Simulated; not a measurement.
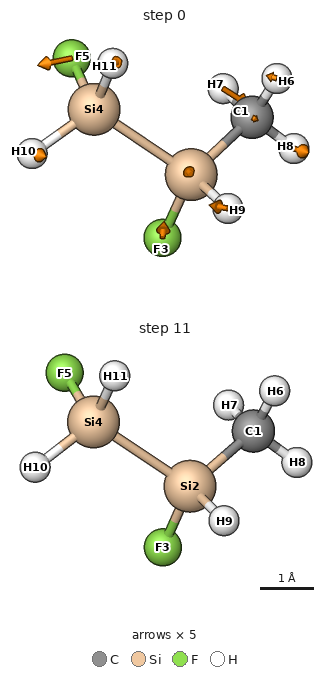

The structure of CH6F2Si2 before (top) and after (bottom) a relaxation, at one scale. The orange arrows give the displacements, magnified 5 times.

Style: ball-and-stick. Shown from a free direction.

The start comes from PBE-D4/def2-SVP.

Theory: RKS PBE0-D4/def2-TZVP. Settings: force threshold 0.005 eV/Å; at most 150 steps.

**Describe what moved and what it gained.**

After 11 geometry steps the energy has fallen by 0.086 eV. The largest force component goes from 1 to 0.0042 eV/Å. The atom that moves furthest after the best rigid fit is F5 (0.16 Å). By element the largest moves are F 0.16 Å, H 0.14 Å, Si 0.06 Å, C 0.03 Å. Some distances before and after: Si2–F3 1.651 → 1.609 Å, C1–Si2 1.877 → 1.858 Å, Si2–H9 1.508 → 1.490 Å, C1–H6 1.110 → 1.094 Å. Among the angles between lasting bonds that change: Si2–Si4–F5 106.6° → 109.7°, Si4–Si2–H9 111.1° → 108.6°, C1–Si2–Si4 109.9° → 112.3°.

A run of the PBE0-D4/def2-TZVP relaxation behind this (11 atoms in its input) took 21 s of wall time on 4 threads of Intel Xeon 6975P-C. Command: `dft run in.yaml --threads 4 --pin off --events-out ev --progress --plain --max-ram 10444MiB`. The host was shared, so the time is rough. The program was a development build.
